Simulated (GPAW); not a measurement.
Consider rock-salt (TiN)1-x(TiC)x, x = 0.25.

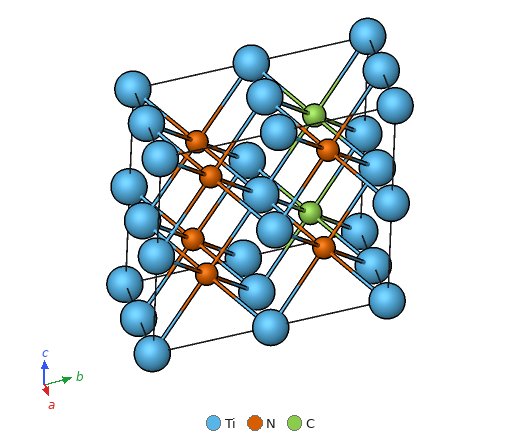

The structure (titanium blue, nitrogen orange, carbon green). Bonds to atoms that aren't drawn are left out. Some periodic images of atoms are drawn too.

```xyz
16
Lattice="0.0000 4.2620 4.2620 4.2620 0.0000 4.2620 4.2620 4.2620 0.0000" Properties=species:S:1:pos:R:3 pbc="T T T"
Ti    8.5104    4.2674    4.2540
N     2.1259    4.2586    4.2566
Ti    6.3805    2.1361    4.2572
N     4.2572    6.3892    4.2560
Ti    6.3880    4.2594    2.1441
N     4.2571    4.2590    6.3862
Ti    4.2596    2.1292    2.1443
N     6.3883    6.3900    6.3868
Ti    4.2545    2.1257    6.3677
N     2.1259    2.1273    2.1239
Ti    6.3887    4.2582    6.3678
N     4.2579    4.2579    2.1231
Ti    2.1353    2.1190    4.2526
C     4.2578    2.1281    4.2566
Ti    4.2658    4.2504    4.2572
C     6.3884    4.2582    4.2560
```

Absorber: atom 1, with 2 C at 2.12 Å, 2 N at 2.13 Å and 2 N at 2.14 Å (octahedral). Method: GPAW, PBE, excited-electron core hole (neutral cell), 16-atom cell with 6.0 Å between holes, 6×6×6 k points, dipole transitions, Gaussian full width 0.94 eV up to 4 eV, rising linearly to 3.5 eV at 25 eV.

**Question.** What does the Ti K edge look like?

Main maxima up to 29 eV above the zero (height): 4.5 eV (0.57) and 17.1 eV (2.50). A K edge sees empty p states. The first eV above the zero hold little dipole weight, as the lowest empty bands are of d character; the main edge, of 4p character, rises through 0.6 near 8 eV above the zero. The total-energy difference is 4983.87 eV. One term is added: -22.82 eV, since the hole is spin-paired here and a spin-polarised one costs that much less in the free atom (computed apart). The photon energy is then 4961.05 eV. The tabulated edge of the element is 4966 eV. The functional leaves an error of a few eV in such absolute values.

The Ti K spectrum (energy from the lowest empty level; intensity scaled to a mean of 1 over the first 20 eV):

```
E (eV)  isotropic  ε ∥ x  ε ∥ z
  -2.0       0.00   0.00   0.00
  -0.5       0.01   0.01   0.00
   1.0       0.06   0.07   0.05
   2.5       0.22   0.25   0.16
   4.0       0.43   0.46   0.36
   5.5       0.34   0.39   0.24
   7.0       0.20   0.18   0.24
   8.5       0.67   0.60   0.80
  10.0       0.76   0.73   0.81
  11.5       0.93   0.90   0.97
  13.0       1.56   1.50   1.70
  14.5       1.74   1.73   1.75
  16.0       2.19   2.10   2.36
  17.5       2.45   2.37   2.59
  19.0       1.61   1.65   1.53
  20.5       1.10   1.13   1.03
  22.0       0.90   0.90   0.91
  23.5       0.76   0.75   0.78
  25.0       0.75   0.74   0.77
  26.5       0.95   0.95   0.96
  28.0       1.28   1.29   1.25
  29.5       1.40   1.42   1.35
```

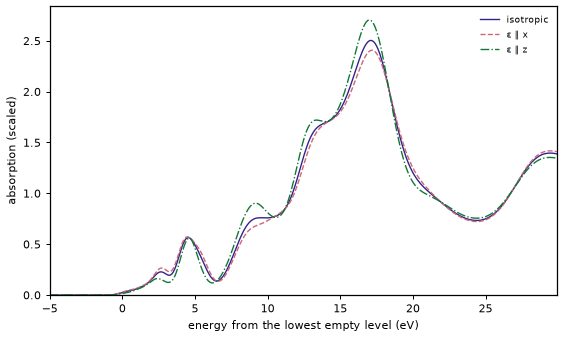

The Ti K edge.

Quadrupole 1s→3d transitions, which feed the pre-edge, are not in the dipole spectrum. The holes are only 6.0 Å apart, so the shape is probably not converged with cell size; no larger cell was run here.

Measured cost of the runs behind these results (GPAW, PBE, Ti4CN3, 16 atoms, cutoff 500 eV), all on 4 MPI ranks of Intel Xeon Platinum 8488C (Sapphire Rapids), shared host:

| run | k-mesh | spectrum's k-mesh | empty bands | core hole | wall time |
| --- | --- | --- | --- | --- | --- |
| SCF | 4×4×4 | – | – | – | 95 s |
| core-level spectrum | 5×5×5 | 6×6×6 | 121 | XCH | 10 min |

[Banner, clock and machine lines of the logs are left out without a mark of their own.]

[Logs are printed without paths, hosts, clocks, repeated set-up lines and the standing remarks that a program may print on its own settings, such as how far it seeks lower states.]

[Hosts, paths, dates, database ids (printed as entryN), source tags and the programs' standing remarks are cut or masked in the printed files.]

[Lists of maxima count a maximum above −3 eV only where it reaches 4 % of the highest in the window and stands out from its surroundings by 2 % of it (1.5 % where it reaches 55 %); shoulders and weaker maxima are passed over, and of the rest the first, up to two pre-edge ones and the few strongest are named.]
